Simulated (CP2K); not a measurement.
# Benzaldehyde: bond lengths and angles

Benzaldehyde (C₇H₆O), its geometry optimised with PBE in CP2K. Hydrogen atoms carry no label.

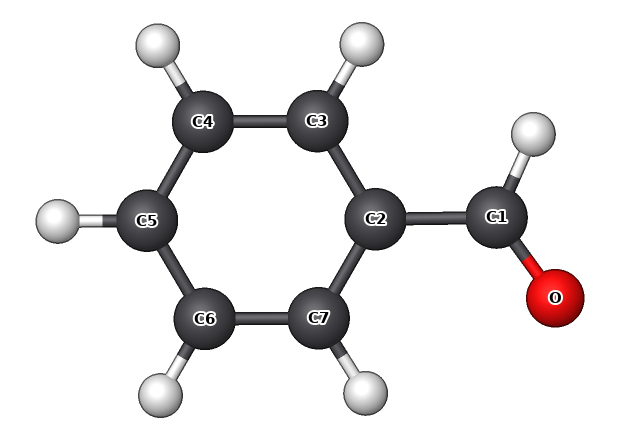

All atoms other than hydrogen lie in one plane, to within 0.01 Å. Among the bonds without hydrogen the shortest is an O–C bond with 1.227 Å, the longest a C–C bond with 1.480 Å. The six bonds of the carbon ring measure 1.392–1.406 Å, between a single bond (about 1.54 Å) and a double bond (about 1.34 Å), as usual in a benzene ring.

| bond | length (Å) |
| --- | --- |
| O–C1 | 1.227 |
| C1–C2 | 1.480 |
| C2–C3 | 1.404 |
| C2–C7 | 1.406 |
| C3–C4 | 1.396 |
| C4–C5 | 1.399 |
| C5–C6 | 1.402 |
| C6–C7 | 1.392 |

```
   angle  degrees
 O–C1–C2    125.0
C1–C2–C3    119.6
C1–C2–C7    120.6
C3–C2–C7    119.8
C2–C3–C4    120.1
C3–C4–C5    119.8
C4–C5–C6    120.3
C5–C6–C7    120.0
C2–C7–C6    120.0
```

Cost of the run (CP2K, relaxation, PBE, C7H6O, 14 atoms, basis TZV2P-MOLOPT): 2.1 min of wall time on 4 threads of Arm Neoverse V2, shared host.
